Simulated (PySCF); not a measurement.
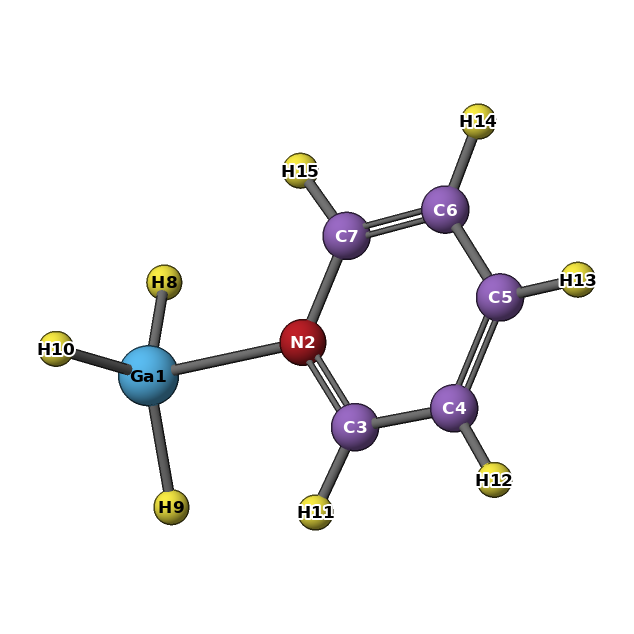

The questions are on isotropic NMR shieldings of the C atoms. The geometry was computed by an optimisation with PBE0-D3(BJ)/def2-SVP. No frequency run is at hand to confirm it as a minimum. Method: GIAO PBE0/pcSseg-1 NMR shielding, non-relativistic, IEF-PCM acetonitrile (PySCF 2.14.0).

### Which C atom is the most shielded (lowest chemical shift)?

C4, C6 (52.0 ppm).

### Which C atom is the least shielded (highest chemical shift)?

C3, C7 (29.8 to 29.9 ppm).

### How wide is the range of C shifts?

22.2 ppm.

Give the isotropic NMR shieldings of the C atoms atom by atom.

```
atom  σ (ppm)
  C3     29.8
  C4     52.0
  C5     35.8
  C6     52.0
  C7     29.9
```

The PBE0/pcSseg-1 NMR shielding run behind this (15 atoms in its input) needed 27 s (wall time) on one thread of Arm Neoverse V1, with a peak memory of 0.96 GiB. The host was shared with other jobs, which can slow a run.
